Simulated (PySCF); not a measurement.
**C₄H₈N₂: runs on many settings**

Which settings matter for C₄H₈N₂ (`[H]/N=C(\C)CN=C`)?

The runs use PySCF 2.14.0, with density-fitted response routines of our own; the level of theory stands in each step. All values are computed, except where a source is named. Atoms are numbered from 0 throughout.

## (1) The molecule as given

14 atoms, charge 0, multiplicity 1; geometry from: GFN2-xTB.

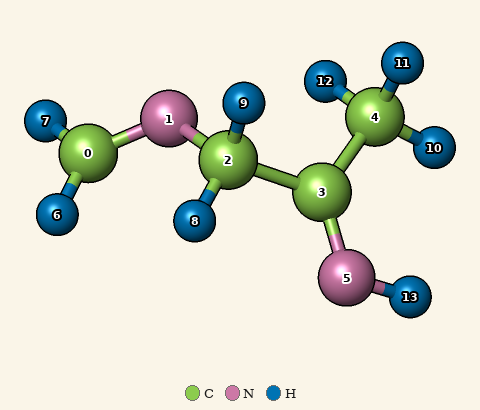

As it starts; carbon green, nitrogen pink, hydrogen blue, atoms numbered.

## (2) NMR shieldings: PBE0/pcSseg-1

The job: settings as JSON, then the geometry in Å.

```
{"job": {"kind": "nmr", "xc": "PBE0", "basis": "pcSseg-1"}, "charge": 0, "multiplicity": 1}
C      2.273520    -0.668433     0.902203
N      1.257587     0.055392     0.983674
C      0.601085     0.508430    -0.209366
C     -0.831659     0.027730    -0.207284
C     -1.619668     0.380938     1.017527
N     -1.226342    -0.614168    -1.212539
H      2.731189    -0.990485    -0.039479
H      2.741667    -1.000005     1.817457
H      1.092051     0.172294    -1.133834
H      0.592189     1.603353    -0.174398
H     -2.574376    -0.141544     1.037766
H     -1.802978     1.454717     1.032424
H     -1.037349     0.130534     1.901470
H     -2.197594    -0.919226    -1.177738
```

Level: GIAO PBE0/pcSseg-1 NMR shielding, non-relativistic, gas phase.

Run with:

```console
> OMP_NUM_THREADS=1 python probes_run.py task.json out
```

One launch serves the whole session: the jobs run in the order shown.

Log:

```text
coarse grid: 11432 points
cycle   1  E = -266.2651270698  dE =  7.141e-01  |g| = 4.545e-01  |ddm| = 3.251e+00
cycle   2  E = -266.2213092762  dE =  4.382e-02  |g| = 6.559e-01  |ddm| = 1.169e+00
cycle   3  E = -266.3139105541  dE = -9.260e-02  |g| = 1.036e-01  |ddm| = 6.815e-01
cycle   4  E = -266.3162124886  dE = -2.302e-03  |g| = 3.218e-02  |ddm| = 9.505e-02
cycle   5  E = -266.3164338919  dE = -2.214e-04  |g| = 1.088e-02  |ddm| = 3.398e-02
cycle   6  E = -266.3164539343  dE = -2.004e-05  |g| = 5.213e-03  |ddm| = 1.026e-02
cycle   7  E = -266.3164597886  dE = -5.854e-06  |g| = 5.966e-04  |ddm| = 3.946e-03
final grid: 109792 points
cycle   8  E = -266.3485562670  dE = -3.218e-05  |g| = 7.314e-03  |ddm| = 2.578e-02
cycle   9  E = -266.3485536893  dE =  2.578e-06  |g| = 8.164e-03  |ddm| = 1.457e-02
cycle  10  E = -266.3485692733  dE = -1.558e-05  |g| = 1.570e-03  |ddm| = 7.810e-03
cycle  11  E = -266.3485698082  dE = -5.349e-07  |g| = 2.508e-04  |ddm| = 1.057e-03
cycle  12  E = -266.3485698180  dE = -9.727e-09  |g| = 1.265e-04  |ddm| = 2.545e-04
cycle  13  E = -266.3485698212  dE = -3.223e-09  |g| = 3.568e-05  |ddm| = 1.359e-04
cycle  14  E = -266.3485698215  dE = -2.719e-10  |g| = 1.003e-05  |ddm| = 3.256e-05
converged SCF energy = -266.3485698215

GIAO shielding tensors (ppm)
atom      isotropic    diamagn.    paramagn.     s11        s22        s33       span
  0 C       30.309     253.323    -223.015    -67.145     42.270    115.801    182.946
  1 N     -137.705     328.891    -466.596   -512.695   -160.636    260.216    772.911
  2 C      108.572     248.692    -140.120     83.636    111.855    130.226     46.590
  3 C        5.884     253.193    -247.309   -108.508     -0.843    127.003    235.512
  4 C      158.453     250.411     -91.958    137.075    149.995    188.289     51.214
  5 N      -78.879     322.076    -400.954   -376.657    -56.783    196.804    573.460
  6 H       24.002      30.440      -6.438     21.171     24.343     26.492      5.321
  7 H       24.441      28.939      -4.498     22.836     24.021     26.467      3.631
  8 H       27.884      32.566      -4.682     25.791     28.020     29.841      4.050
  9 H       26.830      30.655      -3.825     25.319     26.364     28.806      3.487
 10 H       30.305      30.051       0.254     27.232     28.805     34.878      7.646
 11 H       29.481      29.138       0.343     26.591     27.878     33.975      7.384
 12 H       28.412      29.747      -1.335     23.801     28.714     32.723      8.922
 13 H       21.439      32.374     -10.935     13.457     24.925     25.935     12.478
```

Wall time 20 s (1 thread of Arm Neoverse N1, shared host); peak memory 0.69 GiB.

The references, computed at this level on geometries of the same kind, shield at (ppm): ¹H TMS 31.72, ¹³C TMS 186.9, ¹⁵N NH3 267.7. Their shielding less the atom's gives the shift. The references are single molecules in the gas phase, so shifts against H2O, NH3, PH3, H3PO4 or CFCl3 are not on the usual liquid scales and can be off by tens of ppm. Atoms listed in one row are averaged.

```tsv
atoms	environment	σ (ppm)	δ (ppm)
C3	carbon bonded to 2 C, N	5.9	181.0
C0	carbon bonded to N, 2 H	30.3	156.6
C2	carbon bonded to C, N, 2 H	108.6	78.4
C4	carbon bonded to C, 3 H	158.5	28.5
H13	hydrogen on a nitrogen bonded to C	21.44	10.28
H6	hydrogen on a carbon bonded to N	24.00	7.72
H7	hydrogen on a carbon bonded to N	24.44	7.28
H8, H9	hydrogen on a carbon bonded to C, N	27.36	4.36
H10, H11, H12	hydrogen on a carbon bonded to C	29.40	2.32
N1	nitrogen bonded to 2 C	-137.7	405.4
N5	nitrogen bonded to C, H	-78.9	346.6
```

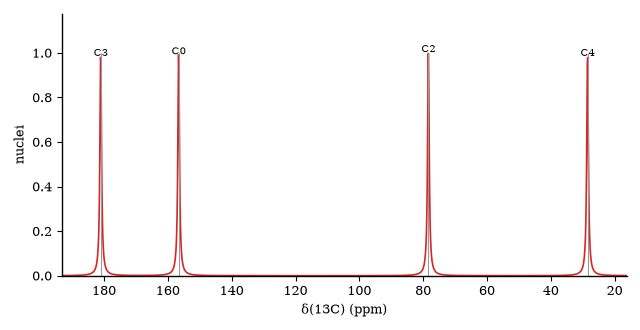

¹³C lines at the computed shifts, without couplings. Lines are broadened to a width of 0.61 ppm (Lorentzian).

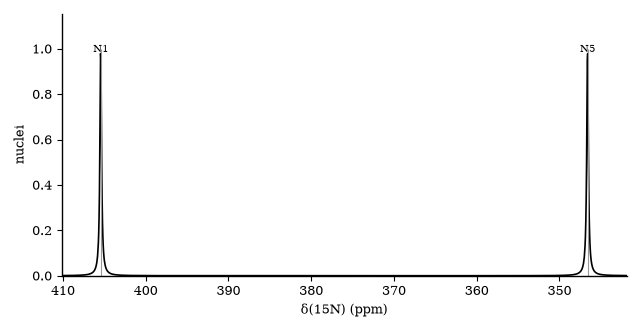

¹⁵N lines at the computed shifts, without couplings. Lines are broadened to a width of 0.24 ppm (Lorentzian).

The run also stored atomic charges by several schemes (e):

```tsv
atoms	Mulliken	IAO	Hirshfeld	ESP fit
C0	0.01	-0.12	0.01	0.18
N1	-0.42	-0.26	-0.13	-0.48
C2	0.03	-0.17	-0.03	0.12
C3	-0.11	0.20	0.10	0.53
C4	-0.18	-0.47	-0.13	-0.30
N5	-0.33	-0.46	-0.24	-0.82
```

IAO charges:

C0 -0.12; N1 -0.26; C2 -0.17; C3 0.20; C4 -0.47; N5 -0.46; H6 0.11; H7 0.15; H8 0.13; H9 0.16; H10 0.14; H11 0.16; H12 0.17; H13 0.24

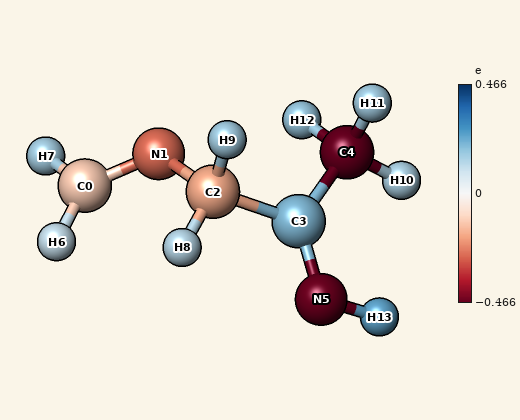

IAO charges, as colours on the atoms.

Mayer bond orders: C0–N1 1.97, N1–C2 0.96, C2–C3 0.96, C3–C4 1.00, C3–N5 2.12.

## (3) Ultraviolet spectrum: PBE0/def2-SVPD

Same as in step 2 but for these lines:

```diff
@@ -1,2 +1,2 @@
-{"job": {"kind": "nmr", "xc": "PBE0", "basis": "pcSseg-1"}, "charge": 0, "multiplicity": 1}
+{"job": {"kind": "uv", "xc": "PBE0", "basis": "def2-SVPD", "nstates": 6, "ntriplets": 2}, "charge": 0, "multiplicity": 1}
 C      2.273520    -0.668433     0.902203
```

Method: TDDFT PBE0/def2-SVPD, vertical, gas phase, core orbitals frozen in the response.

Log:

```text
coarse grid: 11432 points
cycle   1  E = -266.1228853464  dE =  6.593e-01  |g| = 4.350e-01  |ddm| = 5.484e+00
cycle   2  E = -266.0757600137  dE =  4.713e-02  |g| = 6.478e-01  |ddm| = 3.061e+00
cycle   3  E = -266.1695462868  dE = -9.379e-02  |g| = 9.679e-02  |ddm| = 2.139e+00
cycle   4  E = -266.1716276229  dE = -2.081e-03  |g| = 2.964e-02  |ddm| = 1.658e-01
cycle   5  E = -266.1718181946  dE = -1.906e-04  |g| = 1.089e-02  |ddm| = 5.797e-02
cycle   6  E = -266.1718396890  dE = -2.149e-05  |g| = 4.931e-03  |ddm| = 1.739e-02
cycle   7  E = -266.1718450841  dE = -5.395e-06  |g| = 5.823e-04  |ddm| = 9.065e-03
final grid: 109792 points
cycle   8  E = -266.2031891196  dE = -3.445e-05  |g| = 7.059e-03  |ddm| = 1.124e-01
cycle   9  E = -266.2031854230  dE =  3.697e-06  |g| = 8.172e-03  |ddm| = 4.006e-02
cycle  10  E = -266.2032017422  dE = -1.632e-05  |g| = 1.632e-03  |ddm| = 2.119e-02
cycle  11  E = -266.2032023370  dE = -5.948e-07  |g| = 2.409e-04  |ddm| = 2.137e-03
cycle  12  E = -266.2032023459  dE = -8.928e-09  |g| = 1.302e-04  |ddm| = 7.051e-04
cycle  13  E = -266.2032023495  dE = -3.544e-09  |g| = 3.965e-05  |ddm| = 3.373e-04
cycle  14  E = -266.2032023498  dE = -3.475e-10  |g| = 1.067e-05  |ddm| = 9.161e-05
converged SCF energy = -266.2032023498

Static polarisability (au): isotropic 65.134, principal 51.642 65.313 78.445

Singlet excitations
state   eV       nm        f      main configurations
  1   4.8976    253.2   0.00087   H-1->L 0.84, H->L 0.10
  2   5.2924    234.3   0.01009   H->L 0.48, H->L+1 0.41
  3   6.0638    204.5   0.02948   H->L+1 0.54, H->L 0.38
  4   6.3289    195.9   0.01079   H-1->L+1 0.91
  5   6.9994    177.1   0.04273   H->L+2 0.89
  6   7.1949    172.3   0.01219   H-2->L 0.63, H-1->L+2 0.29

Triplet excitations (Tamm-Dancoff, eV): 4.0682 4.5080
```

Run time: 31 s. Hardware: 1 thread of Arm Neoverse N1, shared host; peak memory 0.75 GiB.

The orbitals next to the gap, with their largest atomic shares:

```tsv
orbital	eV	atoms
HOMO−3	-9.18	N1 35 %, C0 28 %, N5 9 %
HOMO−2	-8.78	N5 44 %, C3 26 %, C4 7 %
HOMO−1	-7.44	N1 54 %, C0 12 %, C2 10 %
HOMO	-7.31	N5 54 %, C3 11 %, H13 8 %
LUMO	-0.56	C0 32 %, N1 29 %, C3 7 %
LUMO+1	0.23	C3 29 %, N5 29 %, N1 10 %
LUMO+2	0.84	C4 22 %, C0 12 %, C3 10 %
```

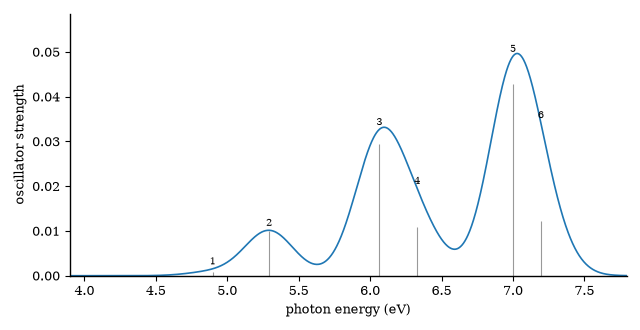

Absorption spectrum from the 6 singlet states computed; above the last one it falls off for lack of states. Lines are broadened to a width of 0.40 eV (Gaussian).

Ground-state properties from the same run:

```tsv
property	computed
dipole moment (D)	0.99
polarisability (Å³)	9.65
HOMO–LUMO gap (eV)	6.75
−ε(HOMO) (eV)	7.31
```

## (4) NMR shieldings: BLYP/pcSseg-1

Same as in step 3 but for these lines:

```diff
@@ -1,2 +1,2 @@
-{"job": {"kind": "uv", "xc": "PBE0", "basis": "def2-SVPD", "nstates": 6, "ntriplets": 2}, "charge": 0, "multiplicity": 1}
+{"job": {"kind": "nmr", "xc": "BLYP", "basis": "pcSseg-1", "pop": true, "scf": {"level_shift": 0.3, "guess": "sap"}}, "charge": 0, "multiplicity": 1}
 C      2.273520    -0.668433     0.902203
```

Level: GIAO BLYP/pcSseg-1 NMR shielding, non-relativistic, gas phase.

Log:

```text
final grid: 109792 points
cycle   1  E = -261.3609346624  dE =  2.575e+00  |g| = 4.121e+00  |ddm| = 9.761e+00
cycle   2  E = -243.4411908754  dE =  1.792e+01  |g| = 8.887e+00  |ddm| = 1.107e+01
cycle   3  E = -264.7706094834  dE = -2.133e+01  |g| = 2.642e+00  |ddm| = 5.396e+00
cycle   4  E = -266.0238784787  dE = -1.253e+00  |g| = 1.436e+00  |ddm| = 1.400e+00
cycle   5  E = -266.4427851969  dE = -4.189e-01  |g| = 6.424e-01  |ddm| = 1.076e+00
cycle   6  E = -266.5421034702  dE = -9.932e-02  |g| = 2.465e-01  |ddm| = 4.826e-01
cycle   7  E = -266.5600102610  dE = -1.791e-02  |g| = 5.495e-02  |ddm| = 2.500e-01
cycle   8  E = -266.5613423912  dE = -1.332e-03  |g| = 1.436e-02  |ddm| = 9.180e-02
cycle   9  E = -266.5614886729  dE = -1.463e-04  |g| = 7.992e-03  |ddm| = 3.692e-02
cycle  10  E = -266.5615180909  dE = -2.942e-05  |g| = 2.381e-03  |ddm| = 1.637e-02
cycle  11  E = -266.5615227037  dE = -4.613e-06  |g| = 1.301e-03  |ddm| = 7.708e-03
cycle  12  E = -266.5615239133  dE = -1.210e-06  |g| = 8.892e-04  |ddm| = 3.885e-03
cycle  13  E = -266.5615243317  dE = -4.184e-07  |g| = 4.550e-04  |ddm| = 1.872e-03
cycle  14  E = -266.5615244494  dE = -1.177e-07  |g| = 2.576e-04  |ddm| = 1.023e-03
cycle  15  E = -266.5615244864  dE = -3.697e-08  |g| = 1.162e-04  |ddm| = 5.356e-04
cycle  16  E = -266.5615244959  dE = -9.477e-09  |g| = 6.470e-05  |ddm| = 2.911e-04
cycle  17  E = -266.5615244987  dE = -2.806e-09  |g| = 4.051e-05  |ddm| = 1.579e-04
cycle  18  E = -266.5615244996  dE = -9.214e-10  |g| = 2.433e-05  |ddm| = 8.477e-05
level shift removed, Fock matrix diagonalised once more
converged SCF energy = -266.5615244996

GIAO shielding tensors (ppm)
atom      isotropic    diamagn.    paramagn.     s11        s22        s33       span
  0 C       25.578     252.467    -226.888    -63.763     37.241    103.256    167.019
  1 N     -144.272     328.964    -473.235   -506.803   -169.063    243.050    749.853
  2 C       95.462     249.431    -153.968     67.943     98.848    119.596     51.653
  3 C       -2.661     253.207    -255.868   -111.608    -11.567    115.192    226.800
  4 C      148.413     250.211    -101.798    124.471    140.361    180.408     55.937
  5 N      -83.097     321.337    -404.434   -373.697    -56.554    180.961    554.658
  6 H       24.104      30.789      -6.685     21.590     24.638     26.084      4.494
  7 H       24.732      29.290      -4.557     23.036     24.565     26.596      3.560
  8 H       28.063      32.865      -4.802     26.256     28.364     29.570      3.314
  9 H       26.785      30.895      -4.110     25.572     26.274     28.510      2.938
 10 H       30.505      30.324       0.181     27.930     29.129     34.457      6.527
 11 H       29.503      29.493       0.010     26.886     28.182     33.442      6.556
 12 H       28.430      30.392      -1.962     24.087     28.986     32.215      8.128
 13 H       21.652      32.368     -10.716     13.643     25.451     25.862     12.218
```

It took 39 s on 1 thread of Arm Neoverse N1, shared host; peak memory 0.55 GiB.

This run: δ C3 180.7, C0 152.5, C2 82.6, C4 29.6, H13 10.15, H6 7.70 ppm.

## (5) Shielding tensors: mPW1PW91/6-31G-J in chloroform

Same as in step 4 but for these lines:

```diff
@@ -1,2 +1,2 @@
-{"job": {"kind": "nmr", "xc": "BLYP", "basis": "pcSseg-1", "pop": true, "scf": {"level_shift": 0.3, "guess": "sap"}}, "charge": 0, "multiplicity": 1}
+{"job": {"kind": "nmr", "xc": "mPW1PW91", "basis": "6-31G-J", "solvent": "chloroform", "pop": false, "grid": 1}, "charge": 0, "multiplicity": 1}
 C      2.273520    -0.668433     0.902203
```

Level: GIAO mPW1PW91/6-31G-J NMR shielding, non-relativistic, IEF-PCM chloroform.

Log:

```text
final grid: 50736 points
cycle   1  E = -266.5492087866  dE =  7.734e-01  |g| = 4.392e-01  |ddm| = 3.526e+00
cycle   2  E = -266.5061435808  dE =  4.307e-02  |g| = 6.421e-01  |ddm| = 1.270e+00
cycle   3  E = -266.5952388253  dE = -8.910e-02  |g| = 8.314e-02  |ddm| = 6.839e-01
cycle   4  E = -266.5967492876  dE = -1.510e-03  |g| = 3.251e-02  |ddm| = 1.070e-01
cycle   5  E = -266.5969874499  dE = -2.382e-04  |g| = 8.878e-03  |ddm| = 4.028e-02
cycle   6  E = -266.5970036463  dE = -1.620e-05  |g| = 2.549e-03  |ddm| = 8.718e-03
cycle   7  E = -266.5970049891  dE = -1.343e-06  |g| = 8.251e-04  |ddm| = 3.119e-03
cycle   8  E = -266.5970051560  dE = -1.669e-07  |g| = 7.589e-05  |ddm| = 9.785e-04
cycle   9  E = -266.5970051574  dE = -1.425e-09  |g| = 2.109e-05  |ddm| = 1.314e-04
cycle  10  E = -266.5970051575  dE = -1.004e-10  |g| = 7.209e-06  |ddm| = 3.425e-05
converged SCF energy = -266.5970051575

GIAO shielding tensors (ppm)
atom      isotropic    diamagn.    paramagn.     s11        s22        s33       span
  0 C       34.123     257.324    -223.201    -60.481     37.232    125.619    186.100
  1 N     -128.678     326.545    -455.223   -507.305   -141.625    262.896    770.201
  2 C      114.942     247.896    -132.954     89.061    118.778    136.987     47.926
  3 C        8.009     249.700    -241.691   -104.292     -6.716    135.036    239.329
  4 C      164.347     250.561     -86.213    145.431    154.005    193.606     48.175
  5 N      -74.626     318.811    -393.437   -372.340    -53.271    201.731    574.071
  6 H       24.582      30.145      -5.562     21.593     25.546     26.608      5.016
  7 H       25.132      29.159      -4.028     24.156     24.799     26.439      2.283
  8 H       28.918      32.278      -3.360     26.435     28.556     31.762      5.327
  9 H       27.593      30.973      -3.380     25.942     26.911     29.927      3.985
 10 H       31.368      30.979       0.389     28.700     29.506     35.896      7.196
 11 H       30.419      29.702       0.718     27.273     28.979     35.006      7.733
 12 H       29.706      29.381       0.326     24.694     30.030     34.395      9.701
 13 H       22.340      31.204      -8.864     15.496     25.335     26.188     10.691
```

Wall time 9.1 s (1 thread of Arm Neoverse N1, shared host); peak memory 0.67 GiB.

This run: σ C3 8.0, C0 34.1, C2 114.9, C4 164.3, H13 22.34, H6 24.58 ppm.

(Part 1 of 2 ends here.)
